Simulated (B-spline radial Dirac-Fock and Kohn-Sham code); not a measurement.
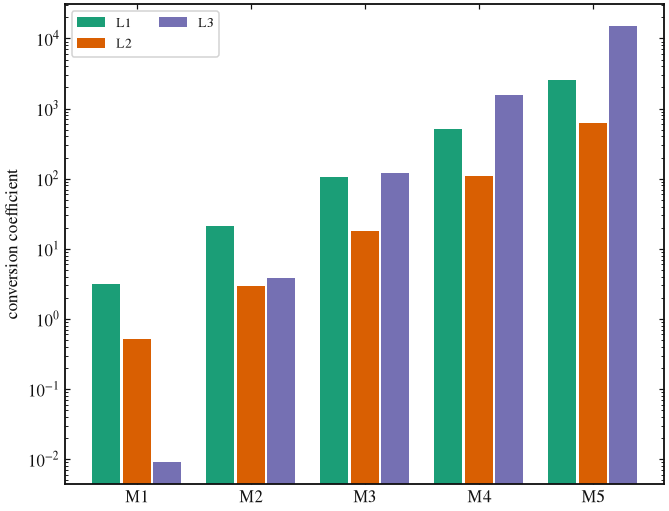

Internal conversion coefficients by shell for magnetic multipoles at a transition energy of 158 keV (K and L shells). It refers to dubnium (Z = 105). Level of theory: a Dirac–Hartree–Slater potential of the neutral atom, no hole, surface-current nucleus; calculated with a B-spline radial code.

What can be read from it?

The shells shown sum to 3.66 (M1), 27.7 (M2), 243 (M3), 2160 (M4), 18100 (M5). The largest bar is L1 for M1, L1 for M2, L3 for M3, L3 for M4, L3 for M5. The K shell is closed at this energy.
